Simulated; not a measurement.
# 4 CH3CH2OH in a periodic box: molecular dynamics, part 2 of 3

Purpose: to see how the packed molecules move, order and perhaps react. The start is relaxed first. Runs: 300 steps of 0.5 fs under a Langevin thermostat at 500 K; 400 steps of 0.5 fs at constant energy, with velocities drawn for 500 K. The molecules were packed at random to 0.789 g/cm³.

DFT PBE+D3(BJ), plane waves, PAW, scalar-relativistic, no spin polarisation. Earlier steps stand in the parts before.

**6. What the atoms did**

One step in 16; energies are changes from step 0; msd is the mean square displacement from the start, the centre of mass held:

```
time (fs)  T (K)  potential energy change (meV/atom)  msd H (Å²)  msd C (Å²)  msd O (Å²)
      0.0    486                                 0.0       0.000       0.000       0.000
      8.0    283                                32.4       0.022       0.007       0.006
     16.0    369                                33.5       0.059       0.016       0.018
     24.0    402                                33.2       0.105       0.036       0.032
     32.0    457                                37.6       0.146       0.056       0.050
     40.0    450                                40.7       0.211       0.077       0.070
     48.0    450                                43.8       0.299       0.105       0.086
     56.0    403                                57.3       0.414       0.130       0.083
     64.0    460                                68.5       0.493       0.152       0.079
     72.0    455                                63.7       0.533       0.174       0.078
     80.0    501                                57.3       0.542       0.201       0.081
     88.0    481                                56.3       0.559       0.239       0.082
     96.0    430                                54.8       0.614       0.264       0.095
    104.0    452                                54.4       0.602       0.294       0.098
    112.0    506                                50.0       0.595       0.314       0.094
    120.0    572                                54.6       0.627       0.327       0.092
    128.0    502                                64.5       0.673       0.344       0.088
    136.0    510                                65.0       0.705       0.366       0.089
    144.0    562                                56.5       0.727       0.381       0.106
    150.0    483                                56.8       0.763       0.387       0.128
```

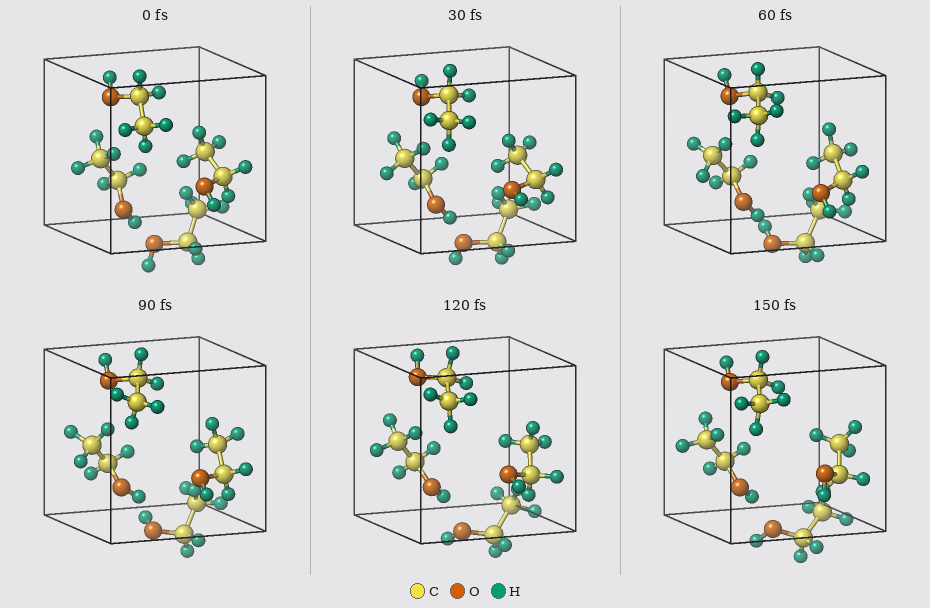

The system at six times, viewed slightly off an axis. Each atom of the cell is drawn once. Atoms are followed across the cell's faces. Sticks are the contacts of the first frame, kept unless stretched by 40 %.

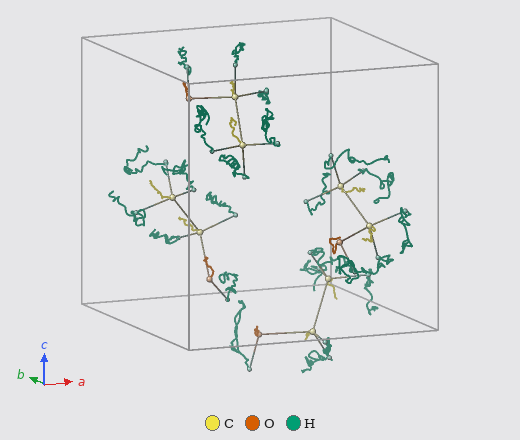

The track of every atom over the whole run, drawn from its starting place (pale balls).

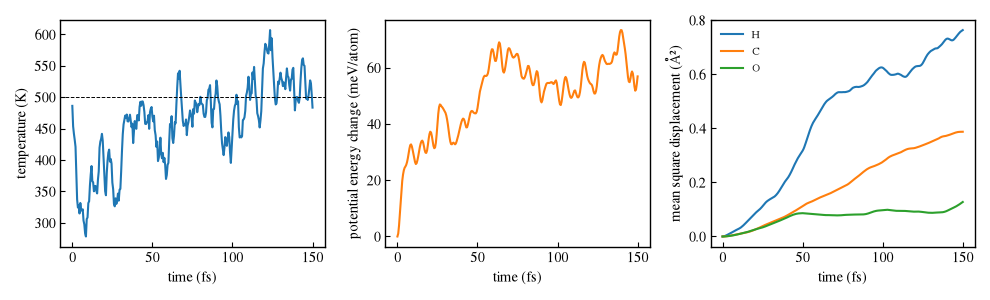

Traces against time; each panel has its own scale. The dashed line is the set temperature.

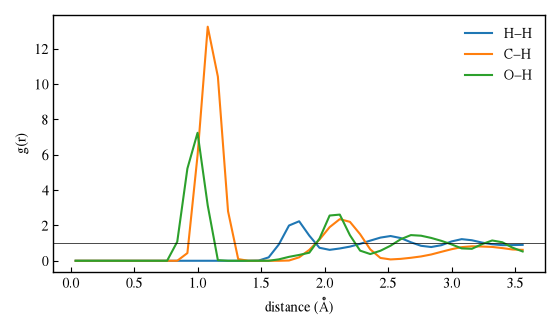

Pair distribution functions over the second half of the run, in bins of 0.08 Å, lightly smoothed, out to 3.6 Å.

First peaks of g(r) (not always the tallest), and, where a minimum follows, the mean number of second-named atoms round a first-named one up to the next minimum:

```
pair  peak (Å)  height  minimum (Å)  neighbours
 H–H      1.80     2.2         2.04         1.6
 C–H      1.08    13.2         1.40         2.5
 O–H      1.00     7.2         1.24         1.0
```

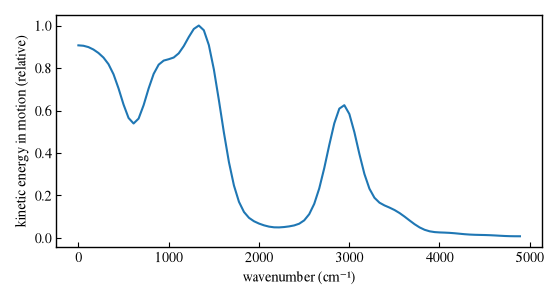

Power spectrum of the mass-weighted velocities; a run of 150 fs resolves no finer than about 440 cm⁻¹.

Maxima of the velocity power spectrum (cm⁻¹, relative height; resolution about 440 cm⁻¹): 1330 (100), 2950 (63).

**7. Positions and forces**

Extended XYZ, with forces in eV/Å:

```xyz
36
Lattice="7.294 0.000 0.000 0.000 7.294 0.000 0.000 0.000 7.294" Properties=species:S:1:pos:R:3:forces:R:3 pbc="T T T" time_fs=50.0 T=469 dE=1.6408
C     2.111    2.041    5.348   -1.298    0.354   -2.152
C     2.605    3.265    6.067   -0.677   -0.265    1.709
O     1.795    4.427    5.839   -0.229   -0.626   -0.868
H     1.814    4.940    6.657    0.315    0.143    0.424
H     2.623    3.089    7.153   -0.147   -0.200    0.171
H     3.625    3.458    5.856    1.486    0.423   -0.725
H     2.641    1.078    5.502   -0.321    0.448    0.601
H     0.972    1.993    5.501    1.410   -0.418   -0.146
H     2.282    2.196    4.227   -0.435   -0.041    0.975
C     6.953    6.741    7.348   -0.259   -1.322   -0.034
C     6.187    6.423    6.044    0.744   -0.267   -0.134
O     4.761    6.620    6.009    0.458   -1.080    0.153
H     4.612    7.517    6.252   -0.390    1.598    0.198
H     6.682    6.901    5.151   -0.361    0.090    0.663
H     6.332    5.361    5.862   -0.137   -0.340   -0.032
H     7.841    6.085    7.364    0.342    0.702   -0.498
H     7.216    7.766    7.540    0.338    0.707   -0.184
H     6.553    6.332    8.287   -1.042    0.151   -0.212
C     6.283    3.738    3.062   -2.757   -1.061    0.551
C     6.296    2.510    2.211    1.157   -1.395   -1.079
O     5.003    1.947    1.757    1.894   -0.061   -0.597
H     5.368    1.209    1.185   -0.969    0.762    0.709
H     7.011    2.836    1.398   -1.054   -0.383   -0.491
H     6.893    1.621    2.592   -0.535    0.863    0.543
H     7.276    4.064    3.001    1.590    0.896    0.739
H     5.619    4.486    2.617    0.026    0.162   -0.263
H     5.852    3.558    4.067    0.611    0.139   -0.055
C     1.796    6.191    2.810   -1.787    0.160   -0.726
C     2.849    6.639    1.867   -0.886    0.257   -0.927
O     2.958    5.602    0.909    0.831   -0.447   -1.363
H     3.552    5.919    0.176   -0.141   -0.335    0.440
H     2.501    7.540    1.329    0.129    0.229    0.262
H     3.795    6.851    2.318    0.908    0.216    0.601
H     1.399    7.003    3.377   -0.337    1.259    0.509
H     0.900    5.878    2.162    1.254   -0.163    1.176
H     2.082    5.525    3.600    0.268   -1.155    0.062
36
Lattice="7.294 0.000 0.000 0.000 7.294 0.000 0.000 0.000 7.294" Properties=species:S:1:pos:R:3:forces:R:3 pbc="T T T" time_fs=100.0 T=443 dE=1.8919
C     2.090    2.177    5.595    2.081    1.092    0.996
C     2.648    3.392    6.382   -0.875   -1.255   -0.601
O     1.719    4.458    6.163    0.076   -0.072    0.856
H     1.801    5.021    6.960    0.005    0.054   -0.131
H     2.893    3.139    7.431   -0.707    0.199    0.070
H     3.598    3.647    5.971    1.198    0.463   -0.700
H     2.757    1.331    5.618    0.459   -0.615    0.190
H     1.160    1.904    5.967   -1.984   -0.621    0.779
H     2.006    2.439    4.579   -0.254    0.497   -1.544
C     6.927    6.839    7.203    1.496    0.740   -2.130
C     6.196    6.468    5.940   -1.699   -0.503   -0.210
O     4.740    6.637    6.191    0.166    0.733    0.125
H     4.548    7.597    6.360    0.381   -0.873   -0.310
H     6.440    6.973    4.993    0.297    0.538    0.281
H     6.242    5.403    5.667    0.321    0.031    0.382
H     8.026    6.768    7.098   -0.215    0.366   -0.298
H     6.671    7.858    7.482   -0.022    0.070    0.255
H     6.739    6.116    7.923   -0.923   -1.202    1.816
C     6.355    3.343    3.202    1.481   -1.360   -2.618
C     6.270    2.309    1.936   -0.053    2.001    1.300
O     4.892    1.947    2.052    0.289   -0.005    0.079
H     4.785    1.085    1.685   -0.346   -1.333   -0.709
H     6.375    2.876    0.986    0.263    0.059    0.173
H     7.080    1.489    1.875   -1.345    0.762    0.775
H     7.424    3.558    3.278    0.079    0.206    0.702
H     5.845    4.271    2.944   -0.324   -0.020    0.019
H     5.917    2.840    4.055    0.054   -0.014    0.395
C     1.616    6.274    3.032    0.985    1.030    1.679
C     2.731    6.755    2.001   -3.857    0.072    0.822
O     2.818    5.610    1.175   -0.517   -0.223    0.945
H     3.555    5.789    0.637    2.116    0.030   -2.000
H     2.175    7.573    1.420    0.932   -0.433    0.537
H     3.655    7.161    2.401    0.359   -0.378    0.329
H     1.148    7.095    3.678    0.685   -0.743   -0.847
H     0.873    5.877    2.396   -1.297   -0.231   -0.885
H     1.806    5.401    3.726    0.696    0.934   -0.523
36
Lattice="7.294 0.000 0.000 0.000 7.294 0.000 0.000 0.000 7.294" Properties=species:S:1:pos:R:3:forces:R:3 pbc="T T T" time_fs=150.0 T=483 dE=2.0466
C     2.228    2.191    5.438   -1.649   -4.121   -0.971
C     2.667    3.381    6.242    0.592   -1.503   -0.440
O     1.771    4.412    6.039   -0.653    0.132   -0.865
H     1.855    4.987    6.792    0.114    0.871    1.211
H     2.714    3.045    7.312    0.264    0.502   -0.479
H     3.693    3.588    5.808   -0.398    0.271    0.794
H     2.952    1.265    5.715   -1.242    1.901   -0.935
H     1.141    1.681    5.609    2.054    1.491    0.512
H     2.098    2.301    4.301    1.055    0.231    1.260
C     7.155    6.810    6.797   -0.643   -1.312    0.331
C     6.053    6.329    5.817    0.673   -0.393   -0.945
O     4.679    6.464    6.286    0.330    0.209    0.522
H     4.148    7.041    5.706    0.535   -0.162   -0.039
H     6.190    6.942    4.891   -0.297   -0.549    0.260
H     6.209    5.246    5.583   -0.127    0.637   -0.005
H     8.214    6.648    6.423   -1.373    0.041    0.217
H     6.975    7.868    6.845    0.205    0.832    0.745
H     7.000    6.267    7.788    0.371    0.861   -0.895
C     6.496    3.413    3.144    0.076   -2.183   -0.934
C     6.063    2.458    1.988   -1.839    1.267   -0.005
O     4.970    1.447    2.281    1.586    1.574    0.752
H     4.806    1.155    1.385   -0.401   -0.571   -0.617
H     5.584    3.138    1.144    1.449   -1.310    1.074
H     6.976    1.918    1.808    0.399   -0.473   -1.218
H     7.237    4.090    2.669   -0.521   -0.019    0.535
H     5.597    3.839    3.512   -0.682    1.167    0.622
H     6.978    2.806    3.945   -0.135    0.473   -0.271
C     1.501    6.311    3.184   -1.530   -1.015    0.940
C     2.463    6.564    2.126    1.645    0.634   -0.848
O     2.737    5.568    1.126    0.396    0.418   -0.798
H     3.485    5.989    0.588   -0.851   -0.898    0.478
H     2.151    7.481    1.666   -0.120    0.988   -0.841
H     3.442    6.777    2.566    0.190    0.166    0.406
H     1.738    7.013    3.978    0.054    0.090    0.451
H     0.429    6.478    2.967    0.251    0.014   -0.439
H     1.559    5.299    3.574    0.219   -0.261    0.436
```

On run 1: Against a set 500 K the second half averages 499 K with a spread of 41 K (in equilibrium 36 atoms would scatter by about 68 K, over a far longer run). Over the second half H atoms stand 0.8 Å (root mean square) from where they began, and the farthest move is 1.8 Å.

**8. Run 2**

400 steps of 0.5 fs at constant energy, with velocities drawn for 500 K, starting from the last frame of an earlier run, with new velocities.

Contents of input.yaml:

```yaml
accuracy: low
crystal:
  lattice:
    - [7.293633, 0.0, 0.0]
    - [0.0, 7.293633, 0.0]
    - [0.0, 0.0, 7.293633]
  atoms:
    - { symbol: C, position: [0.30545071, 0.30034608, 0.74560877] }
    - { symbol: C, position: [0.36558938, 0.46352374, 0.85585618] }
    - { symbol: O, position: [0.24281339, 0.60498399, 0.82799632] }
    - { symbol: H, position: [0.25431295, 0.68370371, 0.93126128] }
    - { symbol: H, position: [0.37210245, 0.41743019, 1.0025886] }
    - { symbol: H, position: [0.50626898, 0.49188337, 0.79624249] }
    - { symbol: H, position: [0.40470949, 0.17340788, 0.78362194] }
    - { symbol: H, position: [0.15636519, 0.23043536, 0.76901297] }
    - { symbol: H, position: [0.2876623, 0.31545239, 0.58972992] }
    - { symbol: C, position: [0.98099317, 0.93372018, 0.93190206] }
    - { symbol: C, position: [0.82995931, 0.86768264, 0.79748622] }
    - { symbol: O, position: [0.64154551, 0.88625491, 0.86190894] }
    - { symbol: H, position: [0.56870532, 0.96538681, 0.7823055] }
    - { symbol: H, position: [0.84865449, 0.95181904, 0.67058136] }
    - { symbol: H, position: [0.85133287, 0.71922732, 0.7654587] }
    - { symbol: H, position: [1.12615658, 0.9114214, 0.88062961] }
    - { symbol: H, position: [0.95631862, 1.07874496, 0.93853944] }
    - { symbol: H, position: [0.95966956, 0.85925818, 1.06779886] }
    - { symbol: C, position: [0.8906434, 0.46799942, 0.43106784] }
    - { symbol: C, position: [0.83129805, 0.33693387, 0.2725756] }
    - { symbol: O, position: [0.68136103, 0.19836217, 0.31268747] }
    - { symbol: H, position: [0.65896693, 0.15837892, 0.18996591] }
    - { symbol: H, position: [0.76563084, 0.43018873, 0.15689342] }
    - { symbol: H, position: [0.956479, 0.26292834, 0.24783218] }
    - { symbol: H, position: [0.99228093, 0.56077128, 0.36593348] }
    - { symbol: H, position: [0.76737873, 0.52634356, 0.48150954] }
    - { symbol: H, position: [0.95666314, 0.38468625, 0.5408134] }
    - { symbol: C, position: [0.20575527, 0.86531003, 0.43653172] }
    - { symbol: C, position: [0.33774837, 0.89999152, 0.29144555] }
    - { symbol: O, position: [0.3752158, 0.7634139, 0.15433179] }
    - { symbol: H, position: [0.47776271, 0.82116395, 0.08060787] }
    - { symbol: H, position: [0.29487024, 1.02562108, 0.22846136] }
    - { symbol: H, position: [0.47185845, 0.92913204, 0.35175285] }
    - { symbol: H, position: [0.23823936, 0.96156155, 0.54539362] }
    - { symbol: H, position: [0.05877456, 0.88818759, 0.40676185] }
    - { symbol: H, position: [0.21374014, 0.72653915, 0.490061] }
basis:
  ecutwfc: 420.0
kpoints:
  mp_grid: { grid: [1, 1, 1] }
hamiltonian:
  xc: pbe
  dispersion: d3bj
scf:
  occupations: { method: fermi_dirac, width: 0.02 }
  lower_state_search: "off"
md:
  timestep: 0.5
  n_steps: 400
  ensemble: nve
  temperature: 500.0
  initial_velocities: maxwell_boltzmann
  seed: 245955
```

On the command line:

```
dft run input.yaml --threads 1 --pin off --max-ram 3072MiB --backend cpu --events-out ev --progress --plain --runs-dir out
```

The program printed, cut to the lines that bear on the results:

```text
Warning: md: disabling space-group detection — thermal motion breaks the input geometry's symmetry, so no spatial operation reduces the k-mesh or symmetrises the density; time reversal is kept, so that k and −k are solved as one point where they differ and the mesh holds both, and exact [...]
Warning: RAYON_NUM_THREADS=1 ignored (pool sized by the plan → 1); use --threads N
[...]
Pseudopotentials: kind: paw
Pseudopotential: C, paw, valence charge 4, recommended cutoff 420 eV (normal), C.paw
Pseudopotential: O, paw, valence charge 6, recommended cutoff 420 eV (normal), O.paw
[...]
md step     4: t =     2.00 fs  T =   531.4 K  F+E_penalty+E_count = -4661.03425186 eV  E_kin = 2.403974 eV  conserved = -4658.63027789 eV  (8 SCF iters)
[...]
md step     6: t =     3.00 fs  T =   528.0 K  F+E_penalty+E_count = -4661.01920597 eV  E_kin = 2.388842 eV  conserved = -4658.63036401 eV  (4 SCF iters)
[...]
md step     8: t =     4.00 fs  T =   518.7 K  F+E_penalty+E_count = -4660.97459010 eV  E_kin = 2.346711 eV  conserved = -4658.62787942 eV  (4 SCF iters)
md step     9: t =     4.50 fs  T =   521.5 K  F+E_penalty+E_count = -4660.98682438 eV  E_kin = 2.359244 eV  conserved = -4658.62758071 eV  (4 SCF iters)
```

**9. More of the same log: dynamics from the last frame of the run before**

Output, continued, cut to the lines that bear on the results:

```text
md step    10: t =     5.00 fs  T =   531.7 K  F+E_penalty+E_count = -4661.03437334 eV  E_kin = 2.405266 eV  conserved = -4658.62910726 eV  (8 SCF iters)
[...]
md step    25: t =    12.50 fs  T =   434.9 K  F+E_penalty+E_count = -4660.59422128 eV  E_kin = 1.967338 eV  conserved = -4658.62688362 eV  (4 SCF iters)
[...]
  atom   4  H     -0.82664772    -1.39098230    -0.15507628
  atom   5  H     -0.06735534    -0.48358793     0.33185743
  atom   6  H      0.25132444     0.14109950    -0.09215498
  atom   7  H      0.10479868     0.64288014     1.24909966
  atom   8  H     -4.32487212     0.40673683     0.16519550
[...]
--- MD trajectory: 400 steps, t = 0.0 → 200.0 fs ---
  final state: T = 536.7 K   F+E_penalty+E_count = -4661.05258160 eV   E_kin = 2.428306 eV
  conserved energy: peak-to-peak 1.448e-2 eV (4.024e-4 eV/atom) over 200.0 fs
```

Run time: 8.7 min. Hardware: 1 thread of Intel Xeon Platinum 8488C (Sapphire Rapids), shared host; peak memory 0.46 GiB.

**10. Frames and traces**

One step in 21; energies are changes from step 0; msd is the mean square displacement from the start, the centre of mass held:

```
time (fs)  T (K)  potential energy change (meV/atom)  total energy change (meV/atom)  msd H (Å²)  msd O (Å²)  msd C (Å²)
      0.0    500                                 0.0                            0.00       0.000       0.000       0.000
     10.5    428                                 9.2                            0.09       0.057       0.007       0.012
     21.0    482                                 2.4                            0.12       0.087       0.033       0.022
     31.5    540                                -5.0                            0.05       0.130       0.074       0.045
     42.0    589                               -11.3                           -0.10       0.226       0.119       0.075
     52.5    543                                -5.5                           -0.08       0.335       0.157       0.117
     63.0    529                                -3.5                            0.21       0.412       0.217       0.158
     73.5    458                                 5.3                            0.09       0.518       0.316       0.190
     84.0    581                               -10.3                           -0.10       0.660       0.409       0.250
     94.5    578                                -9.9                           -0.03       0.760       0.511       0.324
    105.0    594                               -11.7                            0.09       0.914       0.650       0.381
    115.5    456                                 5.7                            0.16       1.126       0.785       0.443
    126.0    409                                11.6                            0.17       1.329       0.881       0.521
    136.5    405                                12.1                            0.08       1.418       1.035       0.581
    147.0    504                                -0.6                           -0.03       1.562       1.156       0.611
    157.5    495                                 0.7                            0.03       1.617       1.273       0.658
    168.0    528                                -3.6                           -0.07       1.759       1.386       0.669
    178.5    629                               -16.2                           -0.03       1.825       1.495       0.680
    189.0    508                                -0.9                            0.14       1.816       1.621       0.701
    199.5    521                                -2.5                            0.22       1.944       1.759       0.700
    200.0    537                                -4.4                            0.20       1.946       1.766       0.702
```

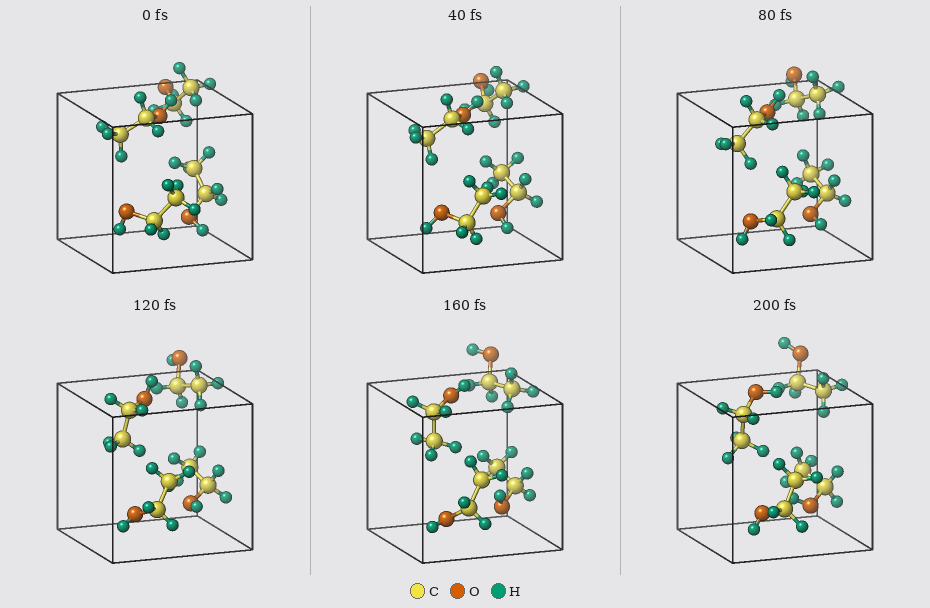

Six frames of the run, seen slightly off an axis. Each atom of the cell is drawn once. Atoms are followed across the cell's faces. Sticks are the contacts of the first frame, kept unless stretched by 40 %.

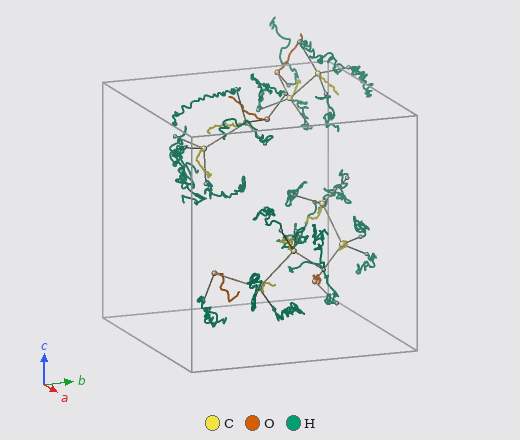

The track of every atom over the whole run, drawn from its starting place (pale balls).

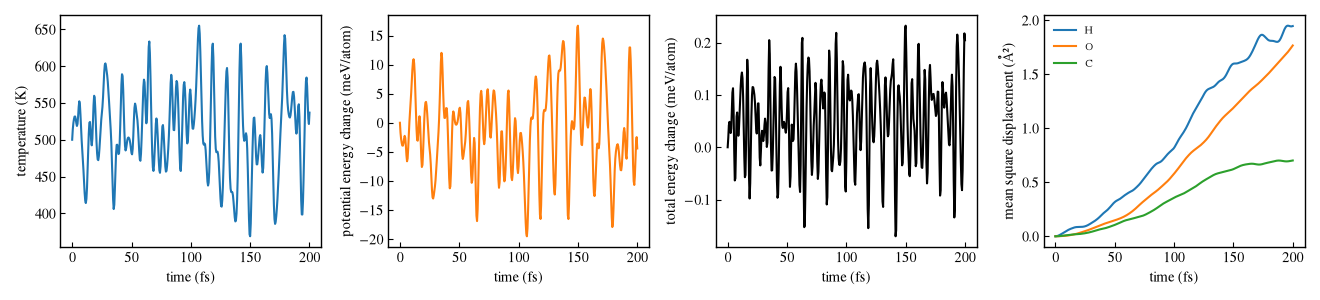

Time series of the run, each on its own scale.

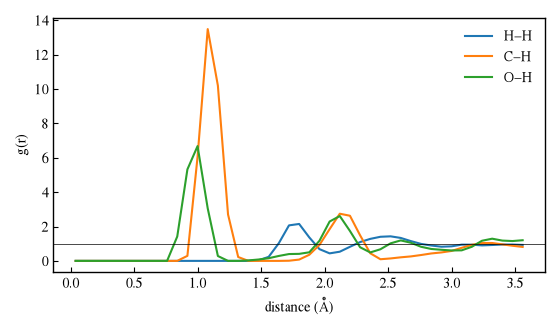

Pair distribution functions over the second half of the run, in bins of 0.08 Å, lightly smoothed, out to 3.6 Å.

First peaks of g(r) (not always the tallest), and, where a minimum follows, the mean number of second-named atoms round a first-named one up to the next minimum:

```
pair  peak (Å)  height  minimum (Å)  neighbours
 H–H      1.80     2.1         2.04         1.5
 C–H      1.08    13.5         1.40         2.5
 O–H      1.00     6.7         1.24         1.0
```

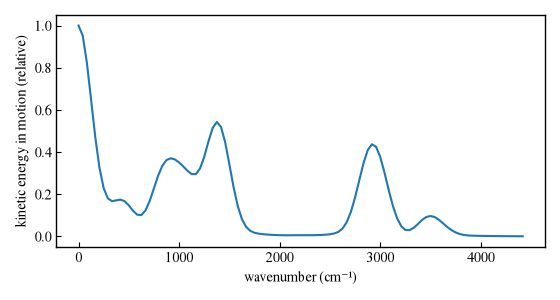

Power spectrum of the mass-weighted velocities; a run of 200 fs resolves no finer than about 330 cm⁻¹.

(Part 2 of 3 ends here.)
